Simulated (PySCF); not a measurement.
# Yb(CN)3: forces at shaken geometries

How stiff is Yb(CN)3? Its atoms are displaced at random by several amounts. It is a constructed species; whether it can be made isn't addressed.

Program: PySCF 2.14.0. Level of theory: BP86, Yb lcecp-1-SVP with ECP59, C def2-SVP, N def2-SVP; scalar-relativistic core potentials, no spin–orbit coupling. These are calculated values, not measurements.

3 further runs of the same task are left out: 2 for a known fault of the program, 1 that didn't finish.

### 1 Where the work starts

7 atoms, charge 0, spin multiplicity 1.

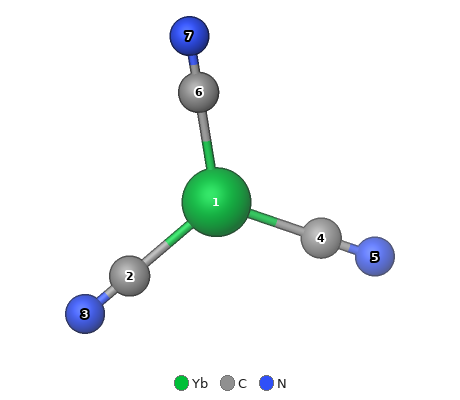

The geometry (ytterbium green, carbon grey, nitrogen blue); atoms are numbered from 1 in the order of the file.

Coordinates:

```mol
C3N3Yb
  3D, bonds by distance, orders not assigned

  7  6  0  0  0  0  0  0  0  0999 V2000
   -0.0000    0.0000   -0.0000 Yb  0  0
    2.3011   -0.0000   -0.0000 C   0  0
    3.4821   -0.0000   -0.0000 N   0  0
   -1.1506    1.9929    0.0000 C   0  0
   -1.7410    3.0156    0.0000 N   0  0
   -1.1506   -1.9928    0.0000 C   0  0
   -1.7410   -3.0155    0.0000 N   0  0
  1  2  8  0
  1  4  8  0
  1  6  8  0
  2  3  8  0
  4  5  8  0
  6  7  8  0
M  END
```

Formal oxidation states: Yb +3. Each metal's 13 4f electrons lie in its core potential, so multiplicities, spins and levels count the valence alone. An earlier session relaxed this geometry at BP86, Yb lcecp-1-SVP with ECP59, C def2-SVP, N def2-SVP (singlet, point group D3h).

Its energy there is -317.807068 Eh.

### 2 Atoms moved at random, σ = 0.03 Å

run.py (the lines that set the calculation) reads:

```python
mol = gto.M(atom='''
Yb    -0.09072    -0.04014    -0.01476
C      2.24914     0.00436     0.00650
N      3.49353     0.01494     0.04301
C     -1.14031     2.00503     0.00635
N     -1.66266     3.02799    -0.03767
C     -1.13705    -1.98313     0.01687
N     -1.71192    -3.02905    -0.02031''',
    basis={'Yb': 'lcecp-1-SVP', 'C': 'def2-SVP', 'N': 'def2-SVP'},
    ecp={'Yb': 'lcecp-1-SVP'},
    charge=0, spin=0)
mf = dft.RKS(mol, xc='B88,P86')
mf.grids.atom_grid = (50, 194)  # f atoms: unpruned, at least (60, 302)
mf = mf.density_fit()  # fitting sets: Yb AutoAux, C def2-universal-JKFIT, N def2-universal-JKFIT
mf.conv_tol = 1e-08; mf.max_cycle = 55
mf.kernel(dm0)  # dm0: the density of the relaxed state
```

Command:

```sh
> OMP_NUM_THREADS=2 python run.py
```

Standard output:

```text
init E= -317.764348322892
  HOMO = -0.30754837794969  LUMO = -0.173440604099723  gap/eV = 3.64926
cycle= 1 E= -317.788294495946  delta_E= -0.0239  |g|= 0.136  |ddm|= 0.363
  HOMO = -0.264073175296096  LUMO = -0.158153890445157  gap/eV = 2.88221
cycle= 2 E= -317.738427769107  delta_E= 0.0499  |g|= 0.457  |ddm|= 0.484
  HOMO = -0.294797774533941  LUMO = -0.155627656764645  gap/eV = 3.78701
cycle= 3 E= -317.791804461978  delta_E= -0.0534  |g|= 0.104  |ddm|= 0.349
  HOMO = -0.302666078191448  LUMO = -0.158288896534281  gap/eV = 3.92870
cycle= 4 E= -317.794340630081  delta_E= -0.00254  |g|= 0.0386  |ddm|= 0.0998
  HOMO = -0.303814123597374  LUMO = -0.157672245979714  gap/eV = 3.97672
cycle= 5 E= -317.794609671123  delta_E= -0.000269  |g|= 0.0159  |ddm|= 0.0326
  HOMO = -0.30387608724551  LUMO = -0.158886894763126  gap/eV = 3.94536
cycle= 6 E= -317.794668636044  delta_E= -5.9e-05  |g|= 0.00536  |ddm|= 0.0154
  HOMO = -0.303829739145282  LUMO = -0.158756955198522  gap/eV = 3.94763
cycle= 7 E= -317.794674296545  delta_E= -5.66e-06  |g|= 0.00246  |ddm|= 0.00478
  HOMO = -0.303891825249887  LUMO = -0.158597129131087  gap/eV = 3.95367
cycle= 8 E= -317.7946757451  delta_E= -1.45e-06  |g|= 0.000425  |ddm|= 0.00235
  HOMO = -0.303851942253491  LUMO = -0.158615393740048  gap/eV = 3.95209
cycle= 9 E= -317.794675840729  delta_E= -9.56e-08  |g|= 6.71e-05  |ddm|= 0.000574
  HOMO = -0.30385890161923  LUMO = -0.158616065638504  gap/eV = 3.95226
cycle= 10 E= -317.794675842141  delta_E= -1.41e-09  |g|= 7.9e-06  |ddm|= 8.34e-05
  HOMO = -0.303858426309202  LUMO = -0.15861620299089  gap/eV = 3.95224
Extra cycle  E= -317.794675842143  delta_E= -1.59e-12  |g|= 7.69e-06  |ddm|= 2.1e-05
converged SCF energy = -317.794675842143
```

It took 5.5 s on 2 threads of Arm Neoverse V2, shared host.

Result: E = -317.794676 Eh (+0.337 eV from the relaxed state), HOMO -8.27 eV, LUMO -4.32 eV, Mulliken charge on Yb1 +1.17 e, largest force component 5.658 eV/Å. 

```tsv
atom	Fx	Fy	Fz (eV/Å)
Yb1	1.244	1.137	-0.017
C2	5.239	-0.030	0.172
N3	-5.658	-0.038	-0.172
C4	1.549	-3.375	0.130
N5	-1.703	3.383	-0.132
C6	-1.321	-2.230	-0.030
N7	0.650	1.153	0.048
```

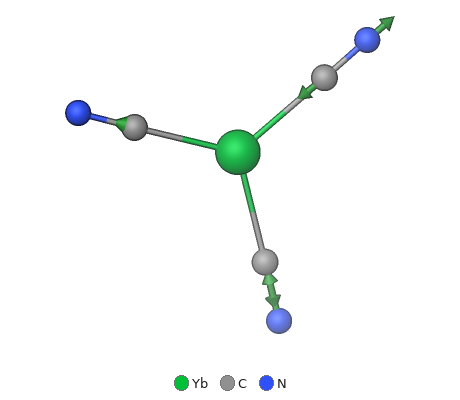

Forces as arrows, the longest for the largest force.

### 3 Atoms moved at random, σ = 0.06 Å

run.py (the lines that set the calculation) reads:

```python
mol = gto.M(atom='''
Yb     0.02518     0.08375    -0.11284
C      2.28603    -0.01092     0.05854
N      3.45061    -0.07165     0.10367
C     -1.14004     2.04348    -0.04283
N     -1.76793     2.95991    -0.08969
C     -1.14974    -1.98345     0.01268
N     -1.70410    -3.02112     0.07048''',
    basis={'Yb': 'lcecp-1-SVP', 'C': 'def2-SVP', 'N': 'def2-SVP'},
    ecp={'Yb': 'lcecp-1-SVP'},
    charge=0, spin=0)
mf = dft.RKS(mol, xc='B88,P86')
mf.grids.atom_grid = (50, 194)  # f atoms: unpruned, at least (60, 302)
mf = mf.density_fit()  # fitting sets: Yb AutoAux, C def2-universal-JKFIT, N def2-universal-JKFIT
mf.conv_tol = 1e-08; mf.max_cycle = 55
mf.kernel(dm0)  # dm0: the density of the relaxed state
```

Command:

```sh
> OMP_NUM_THREADS=2 python run.py
```

Standard output:

```text
init E= -317.835356872314
  HOMO = -0.277061255903932  LUMO = -0.145906975950567  gap/eV = 3.56889
cycle= 1 E= -317.790974750703  delta_E= 0.0444  |g|= 0.0876  |ddm|= 0.417
  HOMO = -0.282499901901327  LUMO = -0.161409108195732  gap/eV = 3.29505
cycle= 2 E= -317.780746447654  delta_E= 0.0102  |g|= 0.222  |ddm|= 0.291
  HOMO = -0.300404123697717  LUMO = -0.161524968883377  gap/eV = 3.77909
cycle= 3 E= -317.792729068224  delta_E= -0.012  |g|= 0.0661  |ddm|= 0.175
  HOMO = -0.30128634840793  LUMO = -0.162340504751844  gap/eV = 3.78091
cycle= 4 E= -317.793799391231  delta_E= -0.00107  |g|= 0.0149  |ddm|= 0.063
  HOMO = -0.302011346938333  LUMO = -0.161684005548687  gap/eV = 3.81850
cycle= 5 E= -317.793817983739  delta_E= -1.86e-05  |g|= 0.0122  |ddm|= 0.0163
  HOMO = -0.301869974506463  LUMO = -0.161895512599896  gap/eV = 3.80890
cycle= 6 E= -317.793851914354  delta_E= -3.39e-05  |g|= 0.00191  |ddm|= 0.00843
  HOMO = -0.301952377091079  LUMO = -0.161826763983764  gap/eV = 3.81301
cycle= 7 E= -317.793852441289  delta_E= -5.27e-07  |g|= 0.00128  |ddm|= 0.00204
  HOMO = -0.30199378742246  LUMO = -0.161834810439173  gap/eV = 3.81392
cycle= 8 E= -317.79385281954  delta_E= -3.78e-07  |g|= 0.000203  |ddm|= 0.000905
  HOMO = -0.30196532771063  LUMO = -0.161845222664666  gap/eV = 3.81286
cycle= 9 E= -317.793852833009  delta_E= -1.35e-08  |g|= 4.09e-05  |ddm|= 0.000283
  HOMO = -0.301964534473304  LUMO = -0.161840355032379  gap/eV = 3.81297
cycle= 10 E= -317.793852833538  delta_E= -5.29e-10  |g|= 7.94e-06  |ddm|= 6.63e-05
  HOMO = -0.301963701278678  LUMO = -0.161841423717764  gap/eV = 3.81292
Extra cycle  E= -317.793852833472  delta_E= 6.64e-11  |g|= 1.78e-05  |ddm|= 2.48e-05
converged SCF energy = -317.793852833472
```

It took 5.5 s on 2 threads of Arm Neoverse V2, shared host.

Result: E = -317.793853 Eh (+0.360 eV from the relaxed state), HOMO -8.22 eV, LUMO -4.40 eV, Mulliken charge on Yb1 +1.20 e, largest force component 7.778 eV/Å. 

```tsv
atom	Fx	Fy	Fz (eV/Å)
Yb1	-0.624	-0.990	0.016
C2	-1.231	0.163	-0.041
N3	1.583	-0.093	0.066
C4	5.219	-7.541	0.382
N5	-5.310	7.778	-0.380
C6	0.514	0.950	-0.054
N7	-0.150	-0.267	0.011
```

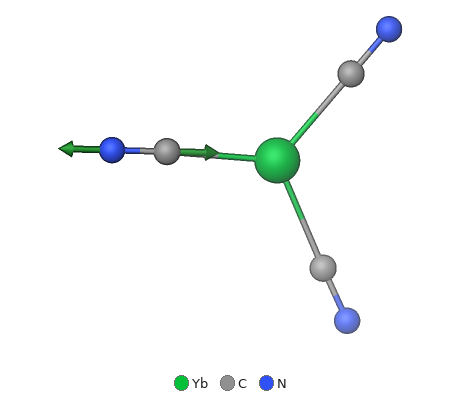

Forces as arrows, the longest for the largest force.

### 4 Atoms moved at random, σ = 0.03 Å

run.py (the lines that set the calculation) reads:

```python
mol = gto.M(atom='''
Yb     0.03685    -0.01847     0.03703
C      2.35755     0.04838     0.01655
N      3.46025     0.05328     0.01053
C     -1.15935     1.99260     0.00832
N     -1.72349     2.96348    -0.03965
C     -1.19373    -2.01436     0.00411
N     -1.77807    -3.02491    -0.03688''',
    basis={'Yb': 'lcecp-1-SVP', 'C': 'def2-SVP', 'N': 'def2-SVP'},
    ecp={'Yb': 'lcecp-1-SVP'},
    charge=0, spin=0)
mf = dft.RKS(mol, xc='B88,P86')
mf.grids.atom_grid = (50, 194)  # f atoms: unpruned, at least (60, 302)
mf = mf.density_fit()  # fitting sets: Yb AutoAux, C def2-universal-JKFIT, N def2-universal-JKFIT
mf.conv_tol = 1e-08; mf.max_cycle = 55
mf.kernel(dm0)  # dm0: the density of the relaxed state
```

Command:

```sh
> OMP_NUM_THREADS=2 python run.py
```

Standard output:

```text
init E= -317.877426956301
  HOMO = -0.25617552951045  LUMO = -0.128076650242205  gap/eV = 3.48575
cycle= 1 E= -317.780369398827  delta_E= 0.0971  |g|= 0.102  |ddm|= 0.354
  HOMO = -0.293076121588253  LUMO = -0.165451890313411  gap/eV = 3.47283
cycle= 2 E= -317.772978596643  delta_E= 0.00739  |g|= 0.199  |ddm|= 0.301
  HOMO = -0.307996589993583  LUMO = -0.16564160983143  gap/eV = 3.87368
cycle= 3 E= -317.782082334329  delta_E= -0.0091  |g|= 0.0889  |ddm|= 0.185
  HOMO = -0.30544680718744  LUMO = -0.166348213271795  gap/eV = 3.78507
cycle= 4 E= -317.783862484186  delta_E= -0.00178  |g|= 0.0158  |ddm|= 0.0725
  HOMO = -0.305721808619936  LUMO = -0.16470948146532  gap/eV = 3.83714
cycle= 5 E= -317.783879263686  delta_E= -1.68e-05  |g|= 0.0146  |ddm|= 0.0206
  HOMO = -0.305310318564994  LUMO = -0.164761903183579  gap/eV = 3.82452
cycle= 6 E= -317.783928441545  delta_E= -4.92e-05  |g|= 0.0013  |ddm|= 0.0093
  HOMO = -0.305311975943748  LUMO = -0.164875645656036  gap/eV = 3.82147
cycle= 7 E= -317.783928676447  delta_E= -2.35e-07  |g|= 0.00122  |ddm|= 0.00212
  HOMO = -0.305298755895636  LUMO = -0.164897474519269  gap/eV = 3.82051
cycle= 8 E= -317.783929004969  delta_E= -3.29e-07  |g|= 0.000217  |ddm|= 0.000899
  HOMO = -0.305287529543883  LUMO = -0.164875887519776  gap/eV = 3.82080
cycle= 9 E= -317.783929017657  delta_E= -1.27e-08  |g|= 5.39e-05  |ddm|= 0.000258
  HOMO = -0.305287093727813  LUMO = -0.164872905737862  gap/eV = 3.82086
cycle= 10 E= -317.783929018617  delta_E= -9.6e-10  |g|= 7.13e-06  |ddm|= 6.94e-05
  HOMO = -0.305287449386641  LUMO = -0.164873043252438  gap/eV = 3.82087
Extra cycle  E= -317.783929018584  delta_E= 3.34e-11  |g|= 1.41e-05  |ddm|= 1.93e-05
converged SCF energy = -317.783929018584
```

Wall time 5.4 s (2 threads of Arm Neoverse V2, shared host).

Read off: E = -317.783929 Eh (+0.630 eV from the relaxed state), HOMO -8.31 eV, LUMO -4.49 eV, Mulliken charge on Yb1 +1.22 e, largest force component 11.201 eV/Å. 

```tsv
atom	Fx	Fy	Fz (eV/Å)
Yb1	-0.342	0.075	-0.010
C2	-11.201	-0.127	0.063
N3	10.990	0.069	-0.060
C4	3.997	-6.810	0.308
N5	-3.748	6.433	-0.306
C6	1.046	1.597	0.048
N7	-0.743	-1.238	-0.043
```

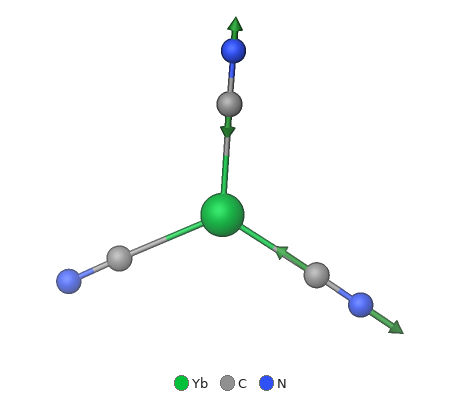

Forces as arrows, the longest for the largest force.

### 5 The displacements side by side

| σ (Å) | energy rise (eV) | harmonic estimate −½ F·u (eV) | largest force component (eV/Å) |
| --- | --- | --- | --- |
| 0.03 | 0.337 | 0.326 | 5.66 |
| 0.06 | 0.360 | 0.358 | 7.78 |
| 0.03 | 0.630 | 0.673 | 11.20 |

Every displacement raises the energy. For a harmonic well the rise equals −½ F·u; the two differ by at most 7 % here (a move with σ = 0.03 Å), from anharmonicity, the grid and the small forces left at the relaxed point. These are double-zeta-type bases without diffuse functions. Spin–orbit coupling is left out.
